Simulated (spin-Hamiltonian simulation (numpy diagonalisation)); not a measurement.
# Angular dependence of the EPR lines of V²⁺

Each point is a computed resonance of V²⁺ at 9.4 GHz for one direction of the field in the zx plane; larger points absorb more strongly. Spin S = 3/2; g = 1.9605; D = −3620 MHz. Nuclei are left out.

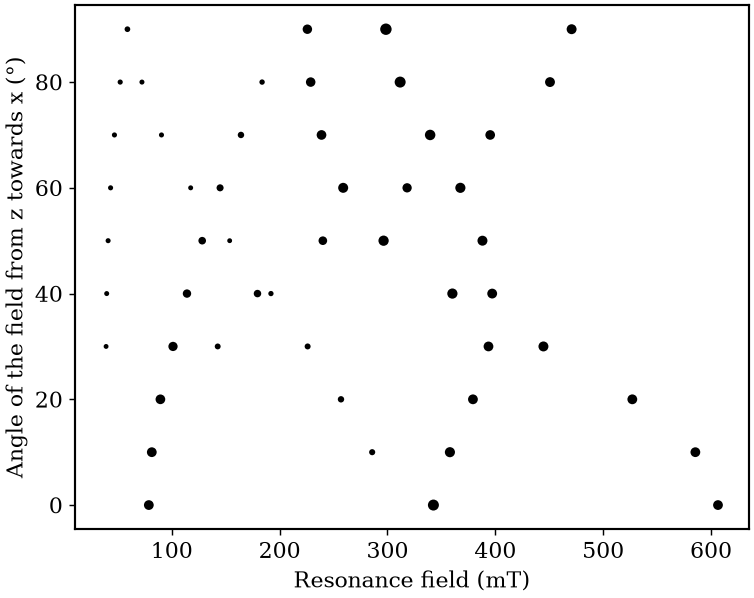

A spin of 3/2 has three allowed transitions in a strong field; where the zero-field splitting mixes the levels, further weak ones appear. With the field along z the lines run from 78.7 to 606.4 mT.
